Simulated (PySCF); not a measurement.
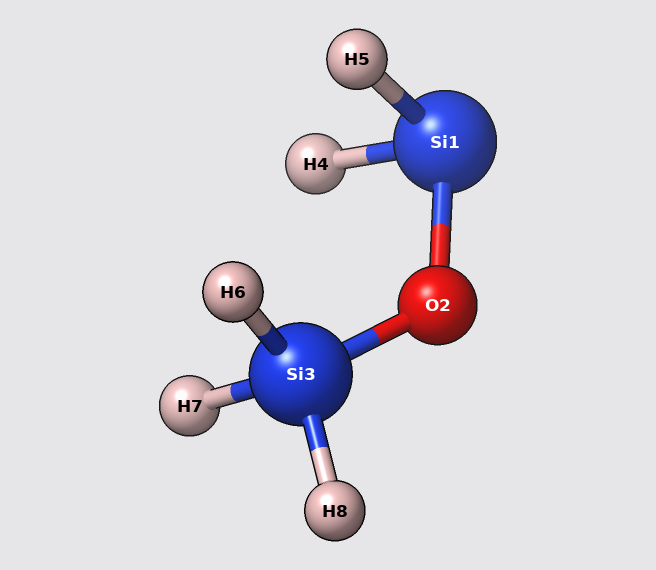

The species has charge −1 and is a spin singlet. The computed structure is the end point of a PBE0-D3(BJ)/def2-SVP optimisation. No frequency run is at hand to confirm it as a minimum. Method: B3LYP/pcJ-1 indirect spin-spin coupling, non-relativistic, gas phase (PySCF 2.14.0). Isotopes: 1H, 17O, 29Si.

Give the spin–spin coupling constants of these pairs, with the number of bonds between them: Si3/H7, O2/H5, O2/H6, O2/H4.

```tsv
pair	bonds apart	J (Hz)
Si3, H7	1	−210.9
O2, H5	2	−3.9
O2, H6	2	−3.7
O2, H4	2	−4.0
```

Cost: the B3LYP/pcJ-1 indirect spin-spin coupling run behind this (8 atoms in its input) took 7.6 s of wall time on one thread (processor not recorded).
